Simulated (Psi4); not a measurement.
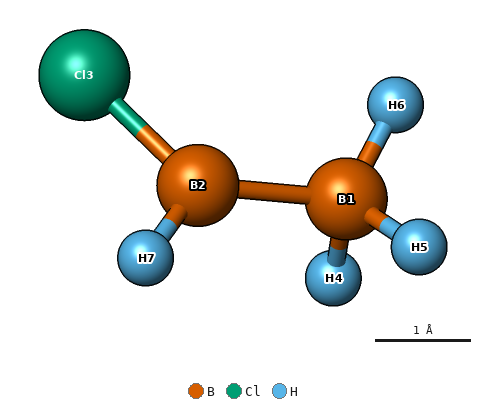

Figure 1. The input geometry (ball-and-stick view, seen at a tilt; atoms are numbered from 1 in the order of the input).

**Run report: B₂H₄Cl (charge −1), single-point calculation**

System: B₂H₄Cl, charge −1.
Method: CEPA(0)/6-311+G**, RHF, ZORA (Psi4 1.11).

The geometry comes from this level: GFN2-xTB.

### Input file (b2clh4.dat)
```
memory 1600 mb

molecule system {
  -1 1
  B
  B 1 1.66499
  Cl 2 1.765743 1 125.40552
  H 1 1.239615 2 101.61554 3 -90.66767
  H 1 1.225842 4 105.99388 2 118.92464
  H 1 1.221096 5 109.49017 4 -115.48732
  H 2 1.200173 1 125.80301 6 -163.42367
  units angstrom
  no_reorient
  no_com
}

set globals {
  basis        6-311+G**
  reference    rhf
  scf_type     pk
  freeze_core  true
  relativistic zora
}

result, w = energy("cepa(0)", return_wfn=True)
```

Command:
```bash
psi4 -i b2clh4.dat -o b2clh4.out -n 1
```

### Output
```
Psi4 1.11 release

Relativistic analytic gradients are not implemented yet, re-routing to finite differences.

   => Loading Basis Set <=

    Name: 6-311+G**
    Role: ORBITAL
    Keyword: BASIS

         ---------------------------------------------------------
                                   SCF
                              RHF Reference
                        1 Threads,   1525 MiB Core
         ---------------------------------------------------------

  ==> Geometry <==

    Molecular point group: c1
    Full point group: C1

    Geometry (in Angstrom), charge = -1, multiplicity = 1:

       Center              X                  Y                   Z               Mass
    ------------   -----------------  -----------------  -----------------  -----------------
         B           -0.007298727340     0.807780574619    -1.858354232167    11.009305360000
         B           -0.007298727340     0.807780574619    -0.193364232167    11.009305360000
         CL          -0.007298727340    -0.631427073397     0.829636104071    34.968852682000
         H            1.206847354770     0.821929707715    -2.107942776683     1.007825032230
         H           -0.464885542922     1.833912639855    -2.348615284938     1.007825032230
         H           -0.484169878298    -0.162657471215    -2.425733598904     1.007825032230
         H            0.154914581849     1.767549032818     0.508737312409     1.007825032230

  Running in c1 symmetry.

  Rotational constants: A =      1.35454  B =      0.15945  C =      0.14749 [cm^-1]
  Rotational constants: A =  40607.94135  B =   4780.21267  C =   4421.55052 [MHz]
  Nuclear repulsion =   73.711133982590326

  Charge       = -1
  Multiplicity = 1
  Electrons    = 32
  Nalpha       = 16
  Nbeta        = 16

  ==> Algorithm <==

  SCF Algorithm Type is PK.
  DIIS enabled.
  MOM disabled.
  Fractional occupation disabled.
  Guess Type is SAD.
  Energy threshold   = 1.00e-08
  Density threshold  = 1.00e-08
  Integral threshold = 1.00e-12

  ==> Primary Basis <==

  Basis Set: 6-311+G**
    Blend: 6-311+G**
    Number of shells: 50
    Number of basis functions: 98
    Number of Cartesian functions: 101
    Spherical Harmonics?: true
    Max angular momentum: 2

  ==> Integral Setup <==

  Using in-core PK algorithm.
   Calculation information:
      Number of atoms:                   7
      Number of AO shells:              50
      Number of primitives:             88
      Number of atomic orbitals:       101
      Number of basis functions:        98

      Integral cutoff                 1.00e-12
      Number of threads:                 1

  Performing in-core PK
  Using 23537052 doubles for integral storage.
  We computed 743374 shell quartets total.
  Whereas there are 813450 unique shell quartets.

  ==> DiskJK: Disk-Based J/K Matrices <==

    J tasked:                  Yes
    K tasked:                  Yes
    wK tasked:                  No
    Memory [MiB]:             1144
    Schwarz Cutoff:          1E-12

 OEINTS: Using relativistic (ZORA) kinetic integrals.

        ____  ____  ___  ___
       /_  / / __ \/ _ \/ _ |
        / /_/ /_/ / , _/ __ |
       /___/\____/_/|_/_/ |_|
      ========================

  ==> ZORA Details <==
    Total number of grid points: 1699370
    Total number of batches: 11219
    Using 1 thread(s)

  Minimum eigenvalue in the overlap matrix is 1.6755244354E-04.
  Reciprocal condition number of the overlap matrix is 2.1226967583E-05.
    Using symmetric orthogonalization.

  ==> Pre-Iterations <==

  SCF Guess: Superposition of Atomic Densities via on-the-fly atomic UHF (no occupation information).

   -------------------------
    Irrep   Nso     Nmo
   -------------------------
     A         98      98
   -------------------------
    Total      98      98
   -------------------------

  ==> Iterations <==

                        Total Energy        Delta E     RMS |[F,P]|

   @RHF iter SAD:  -512.52764391104699   -5.12528e+02   0.00000e+00
   @RHF iter   1:  -513.27153571061774   -7.43892e-01   4.42384e-03 ADIIS/DIIS
   @RHF iter   2:  -513.38926219326913   -1.17726e-01   1.68332e-03 ADIIS/DIIS
   @RHF iter   3:  -513.40809599221393   -1.88338e-02   2.84785e-04 ADIIS/DIIS
   @RHF iter   4:  -513.40929608021565   -1.20009e-03   1.08499e-04 ADIIS/DIIS
   @RHF iter   5:  -513.40945677078321   -1.60691e-04   2.19633e-05 DIIS
   @RHF iter   6:  -513.40946628893153   -9.51815e-06   5.00010e-06 DIIS
   @RHF iter   7:  -513.40946676974772   -4.80816e-07   1.47033e-06 DIIS
   @RHF iter   8:  -513.40946682095887   -5.12111e-08   5.34618e-07 DIIS
   @RHF iter   9:  -513.40946683039704   -9.43817e-09   1.92954e-07 DIIS
   @RHF iter  10:  -513.40946683176276   -1.36572e-09   5.37190e-08 DIIS
   @RHF iter  11:  -513.40946683185439   -9.16316e-11   1.14436e-08 DIIS
   @RHF iter  12:  -513.40946683185757   -3.18323e-12   2.95871e-09 DIIS
  Energy and wave function converged.

  ==> Post-Iterations <==

    Orbital Energies [Eh]
    ---------------------

    Doubly Occupied:

       1A   -105.407736     2A    -10.455670     3A     -7.856379
       4A     -7.854705     5A     -7.854151     6A     -7.439286
       7A     -7.301837     8A     -0.935724     9A     -0.531614
      10A     -0.444915    11A     -0.356172    12A     -0.308839
      13A     -0.288453    14A     -0.218817    15A     -0.210652
      16A     -0.178413

    Virtual:

      17A      0.174312    18A      0.195947    19A      0.206603
      20A      0.208772    21A      0.231372    22A      0.233090
      23A      0.249976    24A      0.271574    25A      0.275524
      26A      0.281054    27A      0.304392    28A      0.314313
      29A      0.381629    30A      0.433218    31A      0.442009
      32A      0.461884    33A      0.499962    34A      0.505655
      35A      0.537638    36A      0.640930    37A      0.650743
      38A      0.660281    39A      0.692307    40A      0.728176
      41A      0.762033    42A      0.784579    43A      0.790751
      44A      0.825135    45A      0.888117    46A      0.901160
      47A      0.940615    48A      0.974595    49A      0.990100
      50A      1.058408    51A      1.077359    52A      1.142592
      53A      1.287391    54A      1.304594    55A      1.315374
      56A      1.329904    57A      1.357884    58A      1.447230
      59A      1.523693    60A      1.588166    61A      1.631974
      62A      1.655356    63A      1.740506    64A      1.783682
      65A      1.894479    66A      1.909359    67A      1.932328
      68A      2.045159    69A      2.125858    70A      2.198956
      71A      2.296635    72A      2.327132    73A      2.356970
      74A      2.468791    75A      2.584449    76A      2.609083
      77A      2.618775    78A      2.674666    79A      2.725141
      80A      2.819506    81A      2.841020    82A      2.876759
      83A      3.024775    84A      3.070505    85A      3.116092
      86A      3.178413    87A      3.189590    88A      3.239381
      89A      3.282439    90A      3.416957    91A      3.509973
      92A     10.541900    93A     15.484099    94A     15.856764
      95A     26.859514    96A     26.941732    97A     27.323279
      98A    213.675871

    Final Occupation by Irrep:
              A
    DOCC [    16 ]
    NA   [    16 ]
    NB   [    16 ]

  @RHF Final Energy:  -513.40946683185757

   => Energetics <=

    Nuclear Repulsion Energy =             73.7111339825903258
    One-Electron Energy =                -858.9544718304821345
    Two-Electron Energy =                 271.8338710160342089
    Total Energy =                       -513.4094668318575714

Computation Completed

Properties will be evaluated at   0.000000,   0.000000,   0.000000 [a0]

Properties computed using the SCF density matrix

 Multipole Moments:

 ------------------------------------------------------------------------------------
     Multipole            Electronic (a.u.)      Nuclear  (a.u.)        Total (a.u.)
 ------------------------------------------------------------------------------------

 L = 1.  Multiply by 2.5417464519 to convert [e a0] to [Debye]
 Dipole X            :         -0.4778367            0.4075022           -0.0703345
 Dipole Y            :         -3.9389080            3.0316487           -0.9072593
 Dipole Z            :          7.2541070           -4.7778567            2.4762503
 Magnitude           :                                                    2.6381588

 ------------------------------------------------------------------------------------

	total time  =         26 seconds =       0.43 minutes
 MINTS: Wrapper to libmints.

   Calculation information:
      Number of threads:                 1
      Number of atoms:                   7
      Number of AO shells:              50
      Number of SO shells:              50
      Number of primitives:             88
      Number of atomic orbitals:       101
      Number of basis functions:        98

      Number of irreps:                  1
      Integral cutoff                 1.00e-12
      Number of functions per irrep: [  98 ]

 OEINTS: Overlap, kinetic, potential, dipole, and quadrupole integrals
         stored in file 35.

      Computing two-electron integrals...done
      Computed 8850798 non-zero two-electron integrals.
        Stored in file 33.

        ==> Transform all two-electron integrals <==

	Presorting SO-basis two-electron integrals.
	Sorting File: SO Ints (nn|nn) nbuckets = 1
	Constructing frozen core operators
	Starting first half-transformation.
	Sorting half-transformed integrals.
	First half integral transformation complete.
	Starting second half-transformation.
	Two-electron integral transformation complete.

	total time  =          4 seconds =       0.07 minutes

        **********************************************************
        *                                                        *
        *                   CCSD Integral Sort                   *
        *                                                        *
        **********************************************************

        CC integral sort will use                    530.11 mb

        Number of (ab|cd) temporary files:                2
        Number of (ab|ci) temporary files:                3
        Starting temporary file number:                 270

        Initial sort........done.

        Sort (IJ|KL)........done.
        Sort (IJ|KA) 1/2....done.
        Sort (IJ|KA) 2/2....done.
        Sort (IA|JB)........done.
        Sort (IJ|AB)........done.
        Sort (IA|BC) 1/3....done.
        Sort (IA|BC) 2/3....done.
        Sort (IA|BC) 3/3....done.
        Sort (AB|CD) 1/2....done.
        Sort (AB|CD) 2/2....done.

	total time  =          2 seconds =       0.03 minutes

        *******************************************************
        *                                                     *
        *                       CEPA(0)                       *
        *        Coupled Electron Pair Approximation          *
        *                  (Linearized CCSD)                  *
        *                                                     *
        *                                                     *
        *******************************************************

  ==> Input parameters <==

        Freeze core orbitals?                 yes
        Use frozen natural orbitals?           no
        r_convergence:                  1.000e-07
        e_convergence:                  1.000e-06
        Number of DIIS vectors:                 8
        Number of frozen core orbitals:         7
        Number of active occupied orbitals:     9
        Number of active virtual orbitals:     82
        Number of frozen virtual orbitals:      0

  ==> Memory <==

        available memory =                           1525.88 mb
        minimum memory requirements for QCISD =        12.59 mb
        (T) algorithm:                                  8.80 mb (low-memory)
        memory requirements for QCISD(T) =              8.80 mb

  ==> Define tiling <==

        v(ab,cd) diagrams will be evaluated in   1 blocks.
        v(ab,ci) diagrams will be evaluated in   1 blocks over ov2.
        v(ab,ci) diagrams will be evaluated in   1 blocks over ov.

  Allocate cpu memory (   100.94 mb).....done.
  Initialize cpu memory..................done.

  Begin CEPA(0) iterations

   Iter  DIIS          Energy       d(Energy)          |d(T)|     time
      0   0 1   -0.3572782838   -0.3572782838    0.3269994656        0
      1   1 1   -0.3960099753   -0.0387316915    0.0706308514        0
      2   2 1   -0.4117031974   -0.0156932221    0.0267978067        0
      3   3 1   -0.4142251255   -0.0025219281    0.0115593370        1
      4   4 1   -0.4145709075   -0.0003457820    0.0058175023        0
      5   5 1   -0.4147112661   -0.0001403586    0.0024300046        0
      6   6 1   -0.4147349717   -0.0000237056    0.0009711841        1
      7   7 1   -0.4147386853   -0.0000037137    0.0004292108        0
      8   8 1   -0.4147393243   -0.0000006390    0.0002333473        0
      9   8 2   -0.4147395198   -0.0000001955    0.0001365495        1
     10   8 3   -0.4147395945   -0.0000000747    0.0000837551        0
     11   8 4   -0.4147396282   -0.0000000337    0.0000471272        0
     12   8 5   -0.4147396382   -0.0000000100    0.0000295810        0
     13   8 6   -0.4147396429   -0.0000000047    0.0000161368        1
     14   8 7   -0.4147396442   -0.0000000013    0.0000081361        0
     15   8 8   -0.4147396445   -0.0000000003    0.0000036503        0
     16   8 1   -0.4147396446   -0.0000000001    0.0000017153        1
     17   8 2   -0.4147396446   -0.0000000000    0.0000008031        0
     18   8 3   -0.4147396446   -0.0000000000    0.0000004199        0
     19   8 4   -0.4147396446   -0.0000000000    0.0000002330        1
     20   8 5   -0.4147396446   -0.0000000000    0.0000001238        0
     21   8 6   -0.4147396446   -0.0000000000    0.0000000734        0

  CEPA(0) iterations converged!

  CEPA(0) variational energy:      -0.414739644612
  CEPA(0) transition energy:       -0.414739643904

        OS SCS-MP2 correlation energy:          -0.334067663244
        SS SCS-MP2 correlation energy:          -0.026296188148
        SCS-MP2 correlation energy:             -0.360363851392
      * SCS-MP2 total energy:                 -513.769830683249

        OS MP2 correlation energy:              -0.278389719370
        SS MP2 correlation energy:              -0.078888564444
        MP2 correlation energy:                 -0.357278283814
      * MP2 total energy:                     -513.766745115672

        OS CEPA(0) correlation energy:          -0.335037600328
        SS CEPA(0) correlation energy:          -0.079702043576
        CEPA(0) correlation energy:             -0.414739644612
      * CEPA(0) total energy:                 -513.824206476469

  Total time for CEPA(0) iterations:       5.05 s (user)
                                        1.13 s (system)
                                           6 s (total)

  Time per iteration:                   0.24 s (user)
                                        0.05 s (system)
                                        0.29 s (total)

	total time  =          6 seconds =       0.10 minutes

    Psi4 run time: 0:00:40.88
```

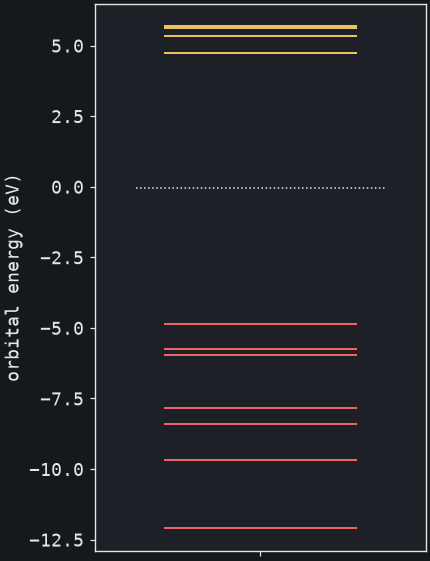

Figure 2. Orbital energies near the frontier (SCF reference); the dotted line parts filled from empty levels, and levels within 0.02 eV of each other stand side by side. Highest filled −4.85 eV, lowest empty 4.74 eV, 9.59 eV apart.

### Key numbers

- outcome: converged
- total energy: −513.824206 hartree
- SCF energy: −513.409467 hartree
- MP2 energy: −513.766745 hartree
- correlation energy: −0.414740 hartree
- basis functions: 98
- HOMO of the SCF reference: −4.85 eV
- LUMO of the SCF reference: 4.74 eV
- hardware: 1 thread of AMD EPYC (Zen 3), 192 GiB of memory available, shared host
- wall time: 42 s
- peak memory: 0.98 GiB
